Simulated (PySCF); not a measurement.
# Geometry relaxation of B$_{2}$H$_{5}$O (charge −1)

- system: B$_{2}$H$_{5}$O, charge −1
- method: PBE0-D3(BJ)/ma-def2-SVP geometry optimisation, gas phase (PySCF 2.14.0)

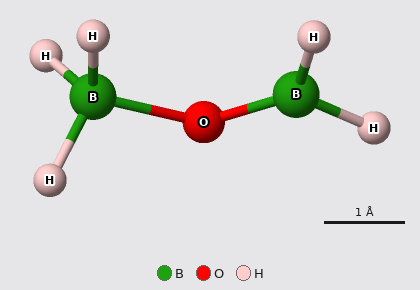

Fig. 1: The input geometry (ball-and-stick view, seen at a tilt).

Key numbers

| quantity | value |
| --- | --- |
| outcome | converged |
| total energy | −127.763811 hartree |
| point group | Cs |
| hardware | 1 CPU thread, shared host |
| wall time | 4.5 s |
| peak memory | 0.35 GiB |

Input
```
{"job": {"xc": "PBE0", "basis": "ma-def2-SVP", "d3": "d3bj", "grid": 1, "kind": "geom"}, "charge": -1, "multiplicity": 1}
B      1.106663    -0.233065    -0.338855
O     -0.158944    -0.342082    -0.155702
B     -1.133100     0.410218     0.707296
H      1.647113    -0.993428    -1.113193
H      1.834201     0.573599     0.196480
H     -1.992833     0.871369    -0.027395
H     -1.635989    -0.392280     1.478611
H     -0.588378     1.308928     1.332579
```

The first line tells a small driver script what to run in PySCF; the rest is the geometry in Å.

Launched with:
```bash
OMP_NUM_THREADS=1 python <driver script> task.json out
```

The program's output
```
step   0  E = -127.76140044  max force = 0.022106
step   1  E = -127.76376745  max force = 0.001287
step   2  E = -127.76380792  max force = 0.000494
step   3  E = -127.76381110  max force = 0.000049
optimisation converged
```

Trajectory as extended XYZ (Å, eV, eV/Å), 4 frames, from step=0 to step=3
```
8
Properties=species:S:1:pos:R:3:forces:R:3 step=0 energy=-3476.56479
B     1.1067   -0.2331   -0.3389    0.9371  -0.0398  -0.2465
O    -0.1589   -0.3421   -0.1557   -1.1367  -0.1384   0.1357
B    -1.1331    0.4102    0.7073    0.1520  -0.1698  -0.1794
H     1.6471   -0.9934   -1.1132    0.3019  -0.3914  -0.4010
H     1.8342    0.5736    0.1965    0.1560   0.4379   0.3431
H    -1.9928    0.8714   -0.0274   -0.4289   0.2294  -0.2642
H    -1.6360   -0.3923    1.4786   -0.2778  -0.3043   0.3659
H    -0.5884    1.3089    1.3326    0.2965   0.3764   0.2463
8
Properties=species:S:1:pos:R:3:forces:R:3 step=1 energy=-3476.62919
B     1.1144   -0.2503   -0.3565    0.0059   0.0321   0.0255
O    -0.1762   -0.3689   -0.1736    0.0507  -0.0389  -0.0409
B    -1.1295    0.4090    0.7050   -0.0662   0.0453   0.0542
H     1.6893   -1.0165   -1.1412   -0.0172   0.0146   0.0167
H     1.8009    0.5986    0.2209   -0.0363  -0.0236  -0.0144
H    -2.0203    0.9047   -0.0199    0.0391  -0.0170   0.0294
H    -1.6590   -0.3849    1.5139    0.0233   0.0339  -0.0320
H    -0.5327    1.3166    1.3275    0.0008  -0.0464  -0.0385
8
Properties=species:S:1:pos:R:3:forces:R:3 step=2 energy=-3476.63030
B     1.1083   -0.2525   -0.3569   -0.0254   0.0010   0.0054
O    -0.1825   -0.3797   -0.1789    0.0069   0.0079   0.0082
B    -1.1272    0.4108    0.7062    0.0094  -0.0143  -0.0137
H     1.6890   -1.0157   -1.1386    0.0010   0.0044   0.0042
H     1.7833    0.6006    0.2226   -0.0002  -0.0001  -0.0019
H    -2.0142    0.9125   -0.0141    0.0030   0.0025   0.0020
H    -1.6569   -0.3756    1.5177    0.0011   0.0037   0.0003
H    -0.5131    1.3094    1.3185    0.0043  -0.0051  -0.0046
8
Properties=species:S:1:pos:R:3:forces:R:3 step=3 energy=-3476.63038
B     1.1056   -0.2528   -0.3564    0.0001   0.0003  -0.0006
O    -0.1845   -0.3833   -0.1787    0.0024  -0.0025  -0.0008
B    -1.1257    0.4099    0.7055   -0.0017   0.0005   0.0013
H     1.6892   -1.0154   -1.1362    0.0014  -0.0006  -0.0001
H     1.7778    0.6031    0.2218    0.0009   0.0004  -0.0013
H    -2.0111    0.9154   -0.0139   -0.0008   0.0021  -0.0008
H    -1.6577   -0.3732    1.5184   -0.0015   0.0000   0.0016
H    -0.5066    1.3060    1.3162   -0.0008  -0.0001   0.0007
```

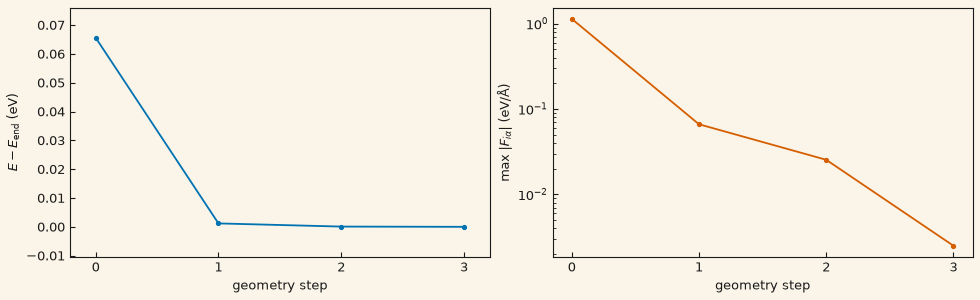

Fig. 2: Progress of the relaxation, step by step (steps are counted from 0).

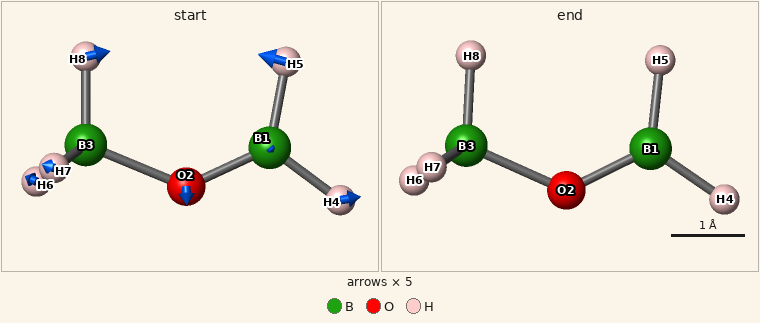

Fig. 3: Before (left) and after (right) the relaxation, at one scale (ball-and-stick view, seen at a tilt). The blue arrows give the displacements, magnified 5 times. The energy falls by 0.066 eV in 3 geometry steps. The largest force component goes from 1.1 to 0.0025 eV/Å. The atom that moves furthest after the best rigid fit is H5 (0.081 Å). By element the largest moves are H 0.081 Å, O 0.052 Å, B 0.017 Å. Among the contacts that change: B3–H6 1.221 → 1.248 Å, B1–O2 1.283 → 1.309 Å, B1–H4 1.212 → 1.237 Å, B1–H5 1.211 → 1.232 Å. Among the angles that change: B1–O2–B3 132.7° → 129.7°, O2–B1–H5 125.9° → 122.9°, H4–B1–H5 115.6° → 117.8°. (Atoms are counted from 1 in the order of the input.)

Hardware: one thread of Arm Neoverse V2. The machine was shared with other jobs.
